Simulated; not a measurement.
# What goes wrong in a band-gap calculation: PtSe2 (1T monolayer)

How do typical input mistakes show in the output? The test case is PtSe2 (1T monolayer).

Calculated with an electronic-structure code; DFT, PBE, plane waves, PAW.

## (1) The starting structure

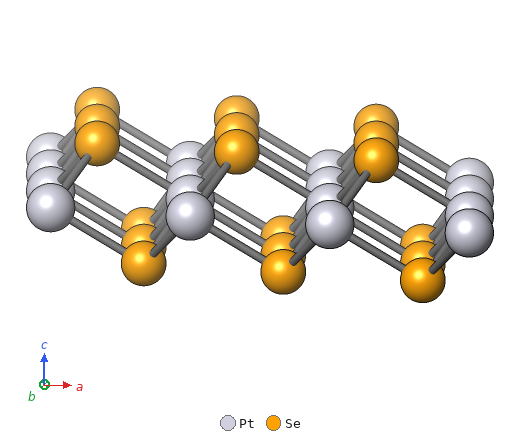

Start, viewed nearly edge on; platinum light grey, selenium orange. 3×3×1 cells are drawn. Some periodic images of atoms are drawn too.

The cell holds 3 atoms: 1 Pt and 2 Se. Its edges and angles: a = 3.750 Å, b = 3.750 Å, c = 30.062 Å, α = 90.0°, β = 90.0°, γ = 120.0°. Vacuum lies along c.

The structure was relaxed with PBE. The runs that relaxed it are not among those shown. Spin-orbit coupling is left out unless a step names it. The default PAW set here is soft_2. Its files were made with PBE. The Coulomb interaction is cut off across the vacuum.

## (2) The sound run: PBE bands

The cheap functional maps the bands first; the places of the edges decide which points the dearer methods must see.

input.yaml reads:

```yaml
crystal:
  lattice:
    - [3.7504539886, 0.0, 0.0]
    - [-1.8752269943, 3.2479884299, 0.0]
    - [0.0, 0.0, 30.0620632936]
  atoms:
    - { symbol: Pt, position: [0.0, 0.0, 0.2993806484] }
    - { symbol: Se, position: [0.3333333333, 0.6666666667, 0.3428075459] }
    - { symbol: Se, position: [0.6666666667, 0.3333333333, 0.2559537508] }
  periodic: [true, true, false]
kpoints:
  mp_grid: { grid: [12, 12, 1] }
  band_path:
    path:
      - [0, 0, 0]
      - [0.5, 0, 0]
      - [0.3333333333333, 0.3333333333333, 0]
      - [0, 0, 0]
    npoints: 10
hamiltonian:
  xc: pbe
scf:
  occupations: { method: fermi_dirac, width: 0.02 }
  n_extra_bands: 5
output:
  eigenvalues: true
  forces: true
  stress: true
  write_density: true
  write_potential: true
  elf: true
  volumetric_format: npy
```

Command:

```sh
> dft run input.yaml --threads 3 --pin off --max-ram 92160MiB --backend cuda --events-out ev --progress --plain --runs-dir out --devices 1 --max-vram 13GiB  # rebuilt from the run's record
```

Numbers of over 12 decimals in the logs are rounded to 6 here.

Output:

```text
scf.n_extra_bands = 5 over 25 filled bands (N_el = 50.0): the run solves 30 bands
GPUs: using 1 of 1 available (devices: 1).
Engine: dft, x86_64-unknown-linux-gnu
Pseudopotentials: kind: paw
Pseudopotential: Pt, paw, valence charge 18, recommended cutoff 420 eV (normal), Pt.paw
Pseudopotential: Se, paw, valence charge 16, recommended cutoff 420 eV (normal), Se.paw
Functional definition: PBE
  parameter kappa = 0.804
  parameter beta = 0.066725
  exchange = pbe_x(kappa = kappa, mu = beta*pi^2/3)
  correlation = pbe_c(beta = beta)
device memory: the entry about to start is reckoned to put 3.0 GiB on a device that reports 42.1 GiB free (of which the cap on the GPU budget leaves the run 13.0 GiB)
GPU FFT provider: cuFFT
GPU libraries: cuBLAS 13.8.2, cuFFT 12.4.0, cuSOLVER 12.3.4
Crystal: 3 atoms, lattice volume = 366.199 Å³
Basis set: ecut = 420 eV, 7157 PW (Γ), exchange–correlation on 54×54×432 points (8 copies of the dense FFT grid, shifted against one another)
Bands: 30, of which v1, the nominal top of the filled ones, is band 25 counted from 1 (24 counted from 0)
Symmetry: 12 space group operations
Space group: P-3m1 (ITA 164), of the structure as read, at distance tolerance 7.2e-5 Å
k-points: 19 of 144
Non-local potential: Pt, projectors of the file, l = 0: 3, l = 1: 2, l = 2: 2, l = 3: 1
Non-local potential: Se, projectors of the file, l = 0: 2, l = 1: 2, l = 2: 3, l = 3: 1
PAW form: soft (Blöchl's): semilocal exchange-correlation on the pseudo side does not see the compensation charge
PAW one-centre angular grid: Pt, 590 points (default); XC on 64 Gauss nodes
PAW one-centre angular grid: Se, 590 points (default); XC on 64 Gauss nodes
Initial density: superposition of atomic densities (neutral atoms: chi_scale 0, normalization atom), corrected by the library's trained network
Initial wavefunctions: pseudopotential atomic-orbital guess
GPU buffer pool allocated for 157464 grid points (all kernels)
GPU transforms: local potential and band sums: pruned to the plane-wave sphere, on 25×25×216
Functional: x = pbe(κ = 0.804, μ = 0.219515), c = pbe(β = 0.066725)
SCF iter   1: F=—  HF=-23462.364137 eV  |F-HF|=—  |Δ(HF+E_count)|=         —  Δρ=1.25e-3  dr2=5.61e-3  ethr=1.77e-3  ⟨swp⟩=13.8  Hψ=3593  notcnv=0
preconditioner: auto → Resta (q_TF=auto, 1.958 Å⁻¹)  ε∞=2.0  [insulator: Δε(μ)=1.412 eV  Ē_g=9.283 eV  σ=0.020 eV  W_gap=1.00  n_scr=36 (ndim 8)  ℏωp=9.1 eV  f_vac=0.793  D(μ)=0.00/eV (n_scr^D=0)  ε∞_Penn≈2.0  vacuum switching on, ρ_ref=6.2e-3 e/Å³]
SCF iter   2: F=—  HF=-23462.359677 eV  |F-HF|=—  |Δ(HF+E_count)|=   4.46e-3  Δρ=7.24e-4  dr2=3.15e-3  ethr=1.12e-5  ⟨swp⟩=4.2  Hψ=1648  notcnv=0  defer=19
SCF iter   3: F=—  HF=-23462.359444 eV  |F-HF|=—  |Δ(HF+E_count)|=   2.33e-4  Δρ=3.78e-4  dr2=3.57e-4  ethr=6.31e-6  ⟨swp⟩=2.9  Hψ=875  notcnv=0  defer=19
SCF iter   4: F=—  HF=-23462.359492 eV  |F-HF|=—  |Δ(HF+E_count)|=   4.83e-5  Δρ=8.94e-5  dr2=2.20e-5  ethr=7.14e-7  ⟨swp⟩=3.3  Hψ=1059  notcnv=0  defer=19
SCF iter   5: F=—  HF=-23462.359829 eV  |F-HF|=—  |Δ(HF+E_count)|=   3.37e-4  Δρ=1.76e-5  dr2=5.88e-7  ethr=4.40e-8  ⟨swp⟩=3.1  Hψ=978  notcnv=0  defer=19
SCF iter   6: F=-23462.359831 eV  HF=-23462.359831 eV  |F-HF|=6.48e-8  |Δ(HF+E_count)|=   1.54e-6  Δρ=4.38e-6  dr2=4.58e-8  ethr=2.00e-10  ⟨swp⟩=25.6  Hψ=6524  notcnv=0
SCF 1 converged in 6 iterations: F = -23462.359831 eV  dr2 = 4.58e-8
[...]
device memory: the entry about to start is reckoned to put 3.3 GiB on a device that reports 45.9 GiB free (of which the cap on the GPU budget leaves the run 13.0 GiB)
NSCF: frozen V_eff on 31 k-points
WARN: The input density's exchange-correlation potential varies sharply where the density is thin. Do not read a vacuum level from v_tot or v_xc, or from such a field of the output density. On a cell that repeats whose density bears no net charge and no dipole along the vacuum's axis use v_es (v_loc + v_h of the components); under efield.dipole_correction with no amplitude use v_es + v_field, which holds any external [...]
SCF converged after 6 iterations
Free energy (F): -23462.359831 eV
Harris-Foulkes:  -23462.359831 eV  (|F-HF|=6.48e-8)
Internal energy: -23462.359831 eV  (E = F + TS)
E sigma→0 (E₀):  -23462.359831 eV
Fermi energy:    -5.022155 eV
--- Per-component energies (eV) ---
  E_band       = -1846.651266
  E_kinetic    = 872.325851
  E_local      = -121787.800805  (includes V_loc(G=0)·N_el)
  E_nonlocal   = -990.865656
  E_hartree    = 60205.410833
  E_xc         = -469.372543
  E_vxc        = -498.063720  (∫ρ·V_xc dr)
  E_paw        = -13277.745785  (= ΣΔE_a)
  E_vpaw       = 146.929558  (= ΣTr[D̂ρ^β])
  E_aug_tail   = -0.001008  (compensation charges beyond the density's cutoff)
  E_ewald      = 51985.689281
  E_smearing   = -0.000000  (= −TS)
  E_closure    = 0.000000  (closes the sum)
  Σ components = -23462.359831   (vs F -23462.359831, Δ=0.00e0)
--- Forces (eV/Å), atoms counted from 1 ---
  atom   1  Pt     0.00000000     0.00000000     0.00000000
  atom   2  Se     0.00000000    -0.00000000     0.01433464
  atom   3  Se    -0.00000000     0.00000000    -0.01433464
  max |Σ_I F_I| component: 0.00e0 eV/Å
--- 2D stress c σ (N/m, compression-positive) ---
       -0.018602       0.000000       0.000000
        0.000000      -0.018602       0.000000
        0.000000       0.000000       0.000000
  P = ½ c Tr σ = -0.0186 N/m
--- Band table (eV; the first three rows and the last of 19) ---
  k-point 0: bands = [... 21 lower, -6.9096, -6.2741, -5.7392, -5.7392, -2.7766, -2.7766, -1.2072 (-1.2072°), -0.4593, ... 1 higher]
  k-point 1: bands = [... 21 lower, -7.1665, -6.1457, -5.7729, -5.7372, -3.2569, -2.8861, -0.9435 (-0.9437°), -0.3292, ... 1 higher]
  k-point 2: bands = [... 21 lower, -7.6247, -5.9202, -5.8633, -5.8116, -4.0668, -3.0834, -0.3828 (-0.3833°), -0.0509, ... 1 higher]
  k-point 18: bands = [... 21 lower, -8.1874, -7.8829, -6.6697, -6.6697, -3.9115, -3.9115, 0.3833, 2.4510, ... 1 higher]
  ° read free of the cell's end (the report's vacuum.weakly_bound_levels)
```

It took 4.8 s on 1 × NVIDIA H100 80GB HBM3 (shared by 6 runs) with 3 threads of AMD EPYC 7R13 (Zen 3), shared host; peak memory 1.1 GiB; 5.2 s of CPU time.

In the SCF lines HF is the Harris–Foulkes energy and dr2 the Hartree energy of the density residual, in eV; the loop may stop once dr2 is under the threshold and the program's other checks hold. Hψ counts applications of the Hamiltonian.

Numbers from this step:

| Property | Result |
| --- | --- |
| filled bands | 25 |
| gap | 1.409 eV |
| valence top at | k = (0.033, 0.033, 0.000) |
| conduction bottom at | k = (0.000, 0.250, 0.000) |
| least direct gap | 1.552 eV |

The gap is indirect, with the least direct gap 0.14 eV higher.

## (3) Faulty input 1

input.yaml, the sections that differ from step 2:

```yaml
kpoints:
  mp_grid: { grid: [12, 12, 1] }
  band_path:
    path:
      - [0.0, 0.0, 0.0]
      - [0.5, 0.0, 0.0]
      - [0.3333333333, 0.3333333333, 0.0]
      - [0.0333333333, 0.0333333333, 0.0]
      - [0.0, 0.25, 0.0]
      - [0.2, 0.0, 0.0]
    npoints: 1
scf:
  occupations: { method: fermi_dirac, width: 1.5 }
  n_extra_bands: 14
# crystal, hamiltonian, output: as in step 2
```

Output:

```text
scf.n_extra_bands = 14 over 25 filled bands (N_el = 50.0): the run solves 39 bands
GPUs: using 1 of 1 available (devices: 1).
Engine: dft, x86_64-unknown-linux-gnu
Pseudopotentials: kind: paw
Pseudopotential: Pt, paw, valence charge 18, recommended cutoff 420 eV (normal), Pt.paw
Pseudopotential: Se, paw, valence charge 16, recommended cutoff 420 eV (normal), Se.paw
Functional definition: PBE
  parameter kappa = 0.804
  parameter beta = 0.066725
  exchange = pbe_x(kappa = kappa, mu = beta*pi^2/3)
  correlation = pbe_c(beta = beta)
device memory: the entry about to start is reckoned to put 3.6 GiB on a device that reports 66.3 GiB free (of which the cap on the GPU budget leaves the run 13.0 GiB)
GPU FFT provider: cuFFT
GPU libraries: cuBLAS 13.8.2, cuFFT 12.4.0, cuSOLVER 12.3.4
Crystal: 3 atoms, lattice volume = 366.199 Å³
Basis set: ecut = 420 eV, 7157 PW (Γ), exchange–correlation on 54×54×432 points (8 copies of the dense FFT grid, shifted against one another)
Bands: 39, of which v1, the nominal top of the filled ones, is band 25 counted from 1 (24 counted from 0)
Symmetry: 12 space group operations
Space group: P-3m1 (ITA 164), of the structure as read, at distance tolerance 7.2e-5 Å
k-points: 19 of 144
Non-local potential: Pt, projectors of the file, l = 0: 3, l = 1: 2, l = 2: 2, l = 3: 1
Non-local potential: Se, projectors of the file, l = 0: 2, l = 1: 2, l = 2: 3, l = 3: 1
PAW form: soft (Blöchl's): semilocal exchange-correlation on the pseudo side does not see the compensation charge
PAW one-centre angular grid: Pt, 590 points (default); XC on 64 Gauss nodes
PAW one-centre angular grid: Se, 590 points (default); XC on 64 Gauss nodes
Initial density: superposition of atomic densities (neutral atoms: chi_scale 0, normalization atom), corrected by the library's trained network
Initial wavefunctions: pseudopotential atomic-orbital guess
GPU buffer pool allocated for 157464 grid points (all kernels)
GPU transforms: local potential and band sums: pruned to the plane-wave sphere, on 25×25×216
Functional: x = pbe(κ = 0.804, μ = 0.219515), c = pbe(β = 0.066725)
SCF iter   1: F=—  HF=-23468.447302 eV  |F-HF|=—  |Δ(HF+E_count)|=         —  Δρ=1.11e-2  dr2=9.38e-1  ethr=1.77e-3  ⟨swp⟩=13.2  Hψ=5004  notcnv=0
preconditioner: auto → LDOS  [metal: Δε(μ)=1.412 eV  Ē_g=12.028 eV  σ=1.500 eV  W_gap=0.23  n_scr=36 (ndim 8)  ℏωp=9.1 eV  f_vac=0.793  D(μ)=1.79/eV (n_scr^D=8)  β→1.0]
SCF iter   2: F=—  HF=-23468.317784 eV  |F-HF|=—  |Δ(HF+E_count)|=   1.30e-1  Δρ=1.66e-3  dr2=9.27e-2  ethr=1.77e-3  ⟨swp⟩=2.5  Hψ=1079  notcnv=0
SCF iter   3: F=—  HF=-23468.291245 eV  |F-HF|=—  |Δ(HF+E_count)|=   2.65e-2  Δρ=8.79e-4  dr2=7.51e-3  ethr=1.85e-4  ⟨swp⟩=5.4  Hψ=1577  notcnv=0
SCF iter   4: F=—  HF=-23468.290463 eV  |F-HF|=—  |Δ(HF+E_count)|=   7.81e-4  Δρ=4.66e-4  dr2=1.97e-3  ethr=1.50e-5  ⟨swp⟩=7.2  Hψ=2669  notcnv=0
SCF iter   5: F=—  HF=-23468.289924 eV  |F-HF|=—  |Δ(HF+E_count)|=   5.39e-4  Δρ=1.07e-4  dr2=1.05e-4  ethr=3.94e-6  ⟨swp⟩=5.2  Hψ=1877  notcnv=0
SCF iter   6: F=—  HF=-23468.289903 eV  |F-HF|=—  |Δ(HF+E_count)|=   2.16e-5  Δρ=2.13e-5  dr2=4.88e-6  ethr=2.09e-7  ⟨swp⟩=9.2  Hψ=3532  notcnv=0
SCF iter   7: F=—  HF=-23468.290205 eV  |F-HF|=—  |Δ(HF+E_count)|=   3.02e-4  Δρ=6.58e-6  dr2=1.20e-7  ethr=9.75e-9  ⟨swp⟩=9.5  Hψ=3023  notcnv=0
SCF iter   8: F=-23468.290208 eV  HF=-23468.290207 eV  |F-HF|=2.04e-8  |Δ(HF+E_count)|=   2.92e-6  Δρ=2.92e-6  dr2=3.20e-8  ethr=2.00e-10  ⟨swp⟩=18.8  Hψ=11065  notcnv=0
WARN: the highest band holds 2.976e-3 of 2 at k-index 12, k = (0.1667, 0.1667, 0.0000), over the threshold 1e-3 (by scf.eigensolver.empty_state_threshold) — raise scf.n_extra_bands (try 123 bands in all)
Error: refused after 8 iterations: slab_electrons_in_vacuum = 4.86e-4 (threshold 1.00e-6); electrons that its smearing lays highest leave the slab for the vacuum on both its sides, from a quarter of the vector that does not repeat out to the cut: the least energy of a wave there at their k-point stands 3.2 eV under their level, and 4.86e-4 e/Å² of theirs stand a quarter out or further, so that the energy and levels can hang on that vector's length. Under a cutoff below the recommended one the basis itself can leave a density there or draw electrons out: first raise basis.ecutwfc. Narrow scf.occupations.width, or fill by another scf.occupations.method. [rest of the remark cut]
```

Elapsed: 6.2 s, on 1 × NVIDIA H100 80GB HBM3 (shared by 6 runs) with 3 threads; peak memory 0.97 GiB.

What is wrong here?

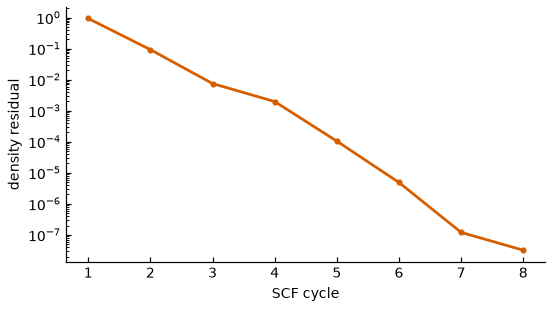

Residual by cycle in this run.

The run ended with an error.

After 8 cycles the residual stands at 3.2e-8.

The program's message: “Error: refused after 8 iterations: slab_electrons_in_vacuum = 4.86e-4 (threshold 1.00e-6); electrons that its smearing lays highest leave the slab for the vacuum on both its sides, from a quarter of t …”

The fault: smearing of electronvolts. Such a width moves electrons across the gap and changes the density.

[end of part 1 of 2]

[Paths, hosts, dates, memory and timing lines, banners, echoed tables and standing remarks are left out of the program output.]

[Logs are printed without paths, hosts, clocks, repeated set-up lines and the standing remarks that a program may print on its own settings, such as how far it seeks lower states.]

[Runs of the session that timed out or met a known fault of the program may be left out.]

[Cells called generated may have been cut or substituted from an entry of the Crystallography Open Database or the Materials Project.]

[Hosts, paths, dates, database ids (printed as entryN), source tags and the programs' standing remarks are cut or masked in the printed files.]
